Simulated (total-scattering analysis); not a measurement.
# Which pairs make the peaks of G(r)? The case of zinc-blende GaAs

The sample is zinc-blende GaAs at 720 K, 64 atoms in a periodic box. The method: ab initio molecular dynamics, DFT, PBEsol, plane waves, PAW, Langevin thermostat, no spin, fixed volume, run in the unnamed code. The density is 5.24 g/cm³, the mean pressure 0.8 GPa. All curves are averages over 0.8 ps.

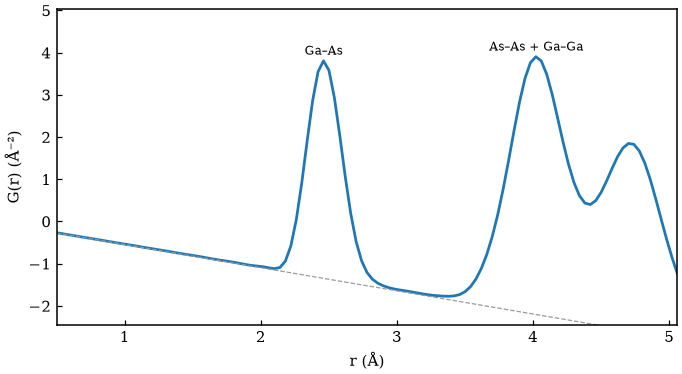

Here the peak at 2.46 Å comes mainly from Ga–As pairs and that at 4.02 Å from As–As and Ga–Ga pairs together. At small r no two atoms meet, and G(r) follows −4πρ₀r (dashed) with ρ₀ = 0.0437 atoms per Å³. Measured curves are checked by that slope. The curve includes the broadening of a measurement up to Q = 25 Å⁻¹ with a Lorch window. It is the one for X-rays.

Unless a measurement is named, the values are calculated.

Measured cost: 84 min on 4 threads of Arm Neoverse V2, shared host (unnamed code, dynamics stopped short of 406 steps, PBEsol, GaAs, 64 atoms, k-mesh 1×1×1, cutoff 340 eV).
